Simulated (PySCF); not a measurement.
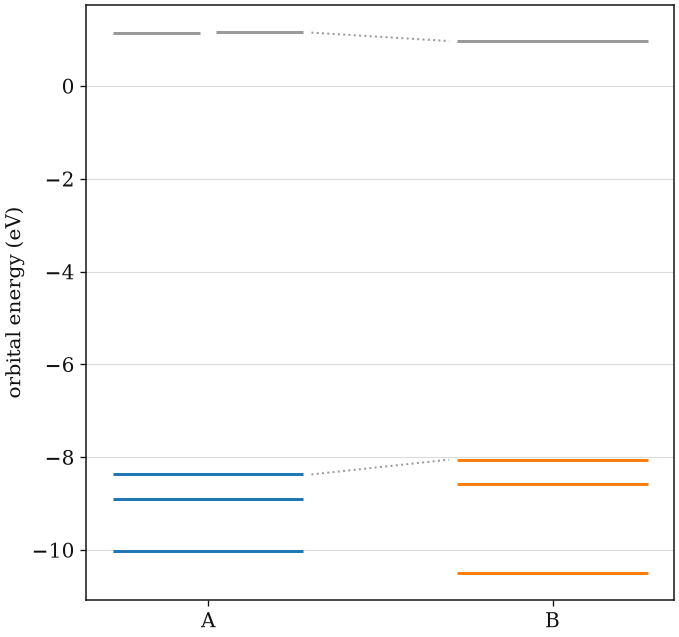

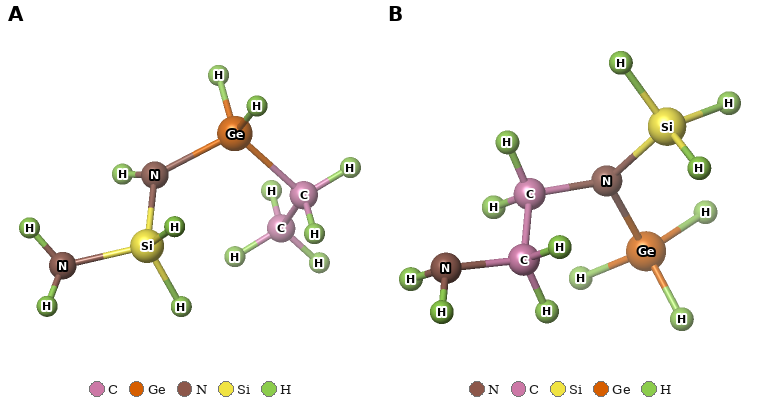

Related molecules: A is C₂H₁₂GeN₂Si, SMILES C[CH2][GeH2][NH][SiH2]N, singlet; B is C₂H₁₂GeN₂Si, SMILES NCC[N]([SiH3])[GeH3], singlet. Frontier orbital energies, CAM-B3LYP/def2-SVPD with PySCF 2.14.0, at a GFN2-xTB geometry (no frequency check); drawn are at most three filled levels and, in grey, the LUMO with any level within 0.03 eV of it; dotted lines join the HOMOs and the LUMOs.

**What does the change do to the frontier levels?**

From A to B the HOMO rises by 0.32 eV and the LUMO falls by 0.18 eV, so the separation goes from 9.52 to 9.02 eV.

Limits of at least one run: empty levels above zero depend strongly on the basis; one conformer of a flexible molecule; the tight-binding geometry is rougher than a DFT one and adds to the error.

Of two timed runs behind this (TDDFT CAM-B3LYP/def2-SVPD; inputs of 18 atoms), the shorter needed 2.9 min of wall time and the longer 3.1 min, on one thread of Intel Xeon at 2.5 GHz. The hosts were shared with other jobs.
